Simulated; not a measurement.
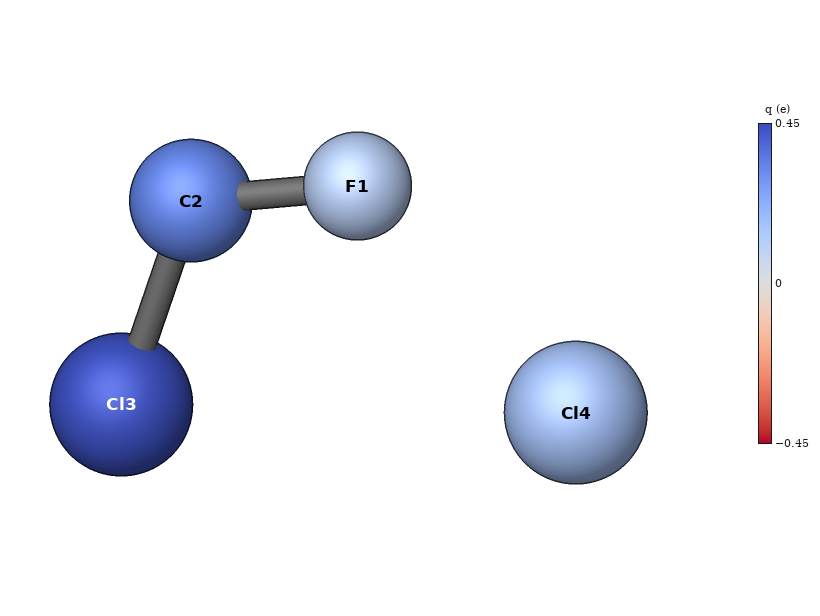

Atoms are coloured by their Mulliken charges. State: charge +1, singlet. The geometry was computed by an optimisation with PBE0-D4/def2-TZVP. No frequency run is at hand to confirm it as a minimum. Level of theory: RKS PBE0-D4/def2-TZVP.

Q: Which atom carries the highest charge (most positive or least negative)?

A: Cl3 (0.43 e).

Q: And the lowest?

A: F1 (0.10 e).

List the Mulliken charges.

```tsv
atom	value (e)
F1	0.10
C2	0.32
Cl3	0.43
Cl4	0.15
```

Mulliken values depend strongly on the basis set and can even reverse the polarity of a bond.

The PBE0-D4/def2-TZVP run behind this (4 atoms in its input) took 25 s of wall time on 2 threads of Arm Neoverse V1. The host was shared, and the program was a development build.
